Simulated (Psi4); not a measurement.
# CCSD/6-311+G(d,p) (density fitting with cc-pvqz-jkfit, sweep point 5) run of C2H2 (acetylene)

Aim: the vertical ionisation energy of C2H2 (acetylene) at CCSD/6-311+G** (density fitting with cc-pvqz-jkfit, sweep point 5), from 2 runs. 

The results are computed with Psi4 1.11.

2 further runs of the same task are left out: 2 set aside as unsound or not needed.

## 1. The molecule

C2H2: 4 atoms, total charge 0, spin state singlet. As SMILES, `C#C`. The coordinates come from a PBE0-D4/def2-TZVP relaxation.

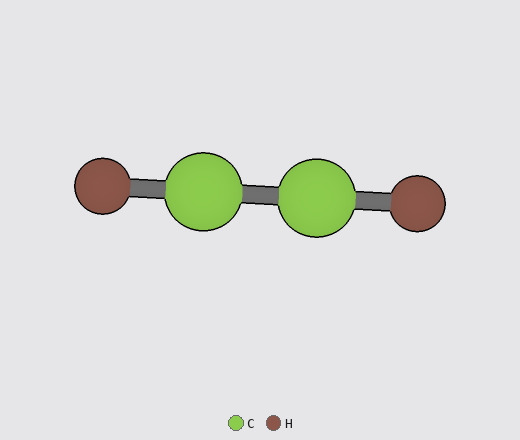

Viewed from a chosen angle; carbon green, hydrogen brown.

## 2. The energy at CCSD/6-311+G(d,p) (density fitting with cc-pvqz-jkfit, sweep point 5)

c2h2.dat

```
memory 1600 MB

molecule {
  C      0.155500    -0.542100     0.200400
  C     -0.155500     0.542100    -0.200400
  H      0.432200    -1.506500     0.556900
  H     -0.432200     1.506500    -0.556900
  symmetry c1
}

set basis 6-311+G**
set puream true
set scf_type df
set num_frozen_docc 2
set df_basis_scf cc-pvqz-jkfit

energy_value, wavefunction = energy("ccsd", return_wfn=True)
```

The run is started by

```console
$ psi4 -n 1 c2h2.dat c2h2.out
```

c2h2.out:

```text
[...]
  Running in c1 symmetry.
[...]
  Nuclear repulsion =   24.845404811350292
[...]
  Multiplicity = 1
[...]
  Nalpha       = 7
  Nbeta        = 7
[...]
    Number of basis functions: 56
[...]
   @DF-RHF iter   1:   -76.79445764903929   -8.91639e-01   5.39360e-03 DIIS/ADIIS
[...]
   @DF-RHF iter   8:   -76.84221666625095   -4.77769e-11   5.72544e-09 DIIS
[...]
    Orbital Energies [Eh]
    ---------------------
    Doubly Occupied:
       1A    -11.243250     2A    -11.239304     3A     -1.034722
       4A     -0.766522     5A     -0.682297     6A     -0.412979
       7A     -0.412979
[...]
  @DF-RHF Final Energy:   -76.84221666625095
   => Energetics <=
    Nuclear Repulsion Energy =             24.8454048113502921
    One-Electron Energy =                -151.7911374442849137
    Two-Electron Energy =                  50.1035159666836734
    Total Energy =                        -76.8422166662509483
[...]
 Multipole Moments:
 ------------------------------------------------------------------------------------
     Multipole            Electronic (a.u.)      Nuclear  (a.u.)        Total (a.u.)
 ------------------------------------------------------------------------------------
 L = 1.  Multiply by 2.5417464519 to convert [e a0] to [Debye]
 Dipole X            :         -0.0000000            0.0000000           -0.0000000
 Dipole Y            :         -0.0000000            0.0000000           -0.0000000
 Dipole Z            :          0.0000000            0.0000000            0.0000000
 Magnitude           :                                                    0.0000000
[...]
      * MP2 total energy                      =  -77.112547338901280
[...]
      * CCSD total energy                     =  -77.127447610626078
[...]
```

Run time: 5.7 s. Hardware: 1 thread of AMD EPYC 7R43 (Zen 3), shared host; peak memory 0.27 GiB.

## 3. The doublet cation at the same level

c2h2.inp

```
memory 1600 MB

molecule molecule1 {
  1 2
  C      0.155500    -0.542100     0.200400
  C     -0.155500     0.542100    -0.200400
  H      0.432200    -1.506500     0.556900
  H     -0.432200     1.506500    -0.556900
  units angstrom
  symmetry c1
}

set {
  basis           6-311+G**
  reference       uhf
  puream          true
  scf_type        df
  num_frozen_docc 2
  df_basis_scf    cc-pvqz-jkfit
  maxiter         150
}

e, wfn = energy("ccsd", return_wfn=True)
print_variables()
```

The run is started by

```console
$ psi4 -i c2h2.inp -o c2h2.out -n 1
```

c2h2.out:

```text
[...]
  Running in c1 symmetry.
[...]
  Nuclear repulsion =   24.845404811350292
[...]
  Multiplicity = 2
[...]
  Nalpha       = 7
  Nbeta        = 6
[...]
    Number of basis functions: 56
[...]
   @DF-UHF iter   1:   -76.45358012617115   -5.50762e-01   3.19487e-03 ADIIS/DIIS
[...]
   @DF-UHF iter  10:   -76.47944673430857   -6.82121e-13   2.50540e-09 DIIS
[...]
   @S^2 Observed:                7.540045025E-01
[...]
    Orbital Energies [Eh]
    ---------------------
    Alpha Occupied:
       1A    -11.627573     2A    -11.623347     3A     -1.442438
       4A     -1.096714     5A     -1.017837     6A     -0.824290
       7A     -0.774965
    Alpha Virtual:
       8A     -0.157136     9A     -0.130330    10A     -0.099938
      11A     -0.086362    12A     -0.061751    13A     -0.054128
      14A     -0.048959    15A      0.008278    16A      0.017615
      17A      0.026513    18A      0.070461    19A      0.112068
      20A      0.258017    21A      0.290433    22A      0.391918
      23A      0.417279    24A      0.505645    25A      0.529388
[...]
  @DF-UHF Final Energy:   -76.47944673430857
   => Energetics <=
    Nuclear Repulsion Energy =             24.8454048113502921
    One-Electron Energy =                -146.8221040000172479
    Two-Electron Energy =                  45.4972524543583958
    Total Energy =                        -76.4794467343085671
  UHF NO Occupations:
  HONO-2 :    5  A 1.9991860
  HONO-1 :    6  A 1.9989961
[...]
 Multipole Moments:
 ------------------------------------------------------------------------------------
     Multipole            Electronic (a.u.)      Nuclear  (a.u.)        Total (a.u.)
 ------------------------------------------------------------------------------------
 L = 1.  Multiply by 2.5417464519 to convert [e a0] to [Debye]
 Dipole X            :         -0.0000000            0.0000000           -0.0000000
 Dipole Y            :          0.0000000            0.0000000            0.0000000
 Dipole Z            :          0.0000000            0.0000000            0.0000000
 Magnitude           :                                                    0.0000000
[...]
      * MP2 total energy                      =  -76.691073899075136
[...]
      * CCSD total energy                     =  -76.716399131084358
[...]
```

Run time: 8.4 s. Hardware: 1 thread of AMD EPYC 7R43 (Zen 3), shared host; peak memory 0.29 GiB.

## 4. Summary of results

At CCSD/6-311+G** (density fitting with cc-pvqz-jkfit, sweep point 5), 2 core orbitals frozen:

| quantity | value |
| --- | --- |
| singlet C2H2: total energy | -77.12745 Eh |
| singlet C2H2: HOMO energy (Hartree–Fock orbitals) | -11.24 eV |
| singlet C2H2: LUMO energy (Hartree–Fock orbitals) | 1.96 eV |
| singlet C2H2: HOMO–LUMO gap (Hartree–Fock orbitals) | 13.20 eV |
| singlet C2H2: correlation energy (2 core orbitals frozen) | -285.2 mEh |
| singlet C2H2: T1 diagnostic | 0.013 |
| doublet cation: total energy | -76.71640 Eh |
| doublet cation: HOMO energy (Hartree–Fock orbitals) (highest over α and β) | -20.50 eV |
| doublet cation: LUMO energy (Hartree–Fock orbitals) (lowest over α and β) | -8.72 eV |
| doublet cation: correlation energy (2 core orbitals frozen) | -236.9 mEh |
| doublet cation: ⟨S²⟩ of the reference determinant | 0.754 |
| doublet cation: T1 diagnostic | 0.015 |
| vertical ionisation energy (to the doublet cation) | 11.185 eV |

In words: Removing an electron at fixed nuclei costs 11.19 eV (1079 kJ/mol).
